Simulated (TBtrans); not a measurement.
# What passes: Pb chain with one Pt atom in line

The transmission of a Pb chain with one Pt atom in line, at zero bias (PBE in SIESTA and TBtrans, DZP basis). The grey steps count the channels that the perfect lead has open at each energy, the most that could pass. The atoms stand where they were built, without relaxation. Spin–orbit coupling is left out, which changes the bands of Pb strongly. Both spins are treated alike.

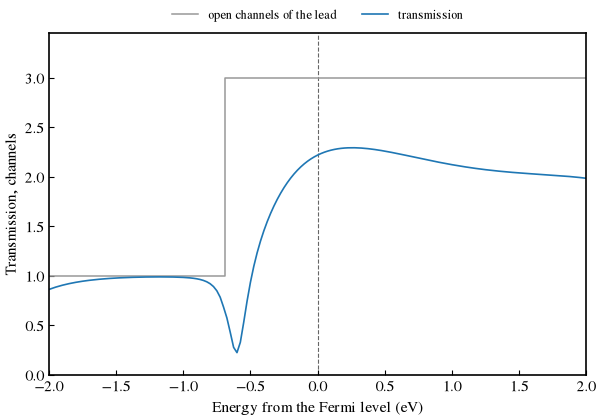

At the Fermi level the lead offers three channels for each spin, of which 2.22 get through. That makes a conductance of 2.22 G₀ (G₀ = 2e²/h). Within this window the smallest share passes near −0.6 eV: 0.22 of three channels. From −1.7 to −0.8 eV over 95 % of what the lead offers passes. The leads are straight, evenly spaced chains, which a free chain of such atoms needn't be.

Unless a measurement is named, the values are calculated.

Cost of the run (TBtrans, transmission, PBE, PtPb10, 11 atoms, k-mesh 1×1×2, basis DZP, transverse mesh 1×1): 2.2 s of wall time on 2 MPI ranks of Arm Neoverse V2, shared host. The earlier runs whose files it reads are not counted.
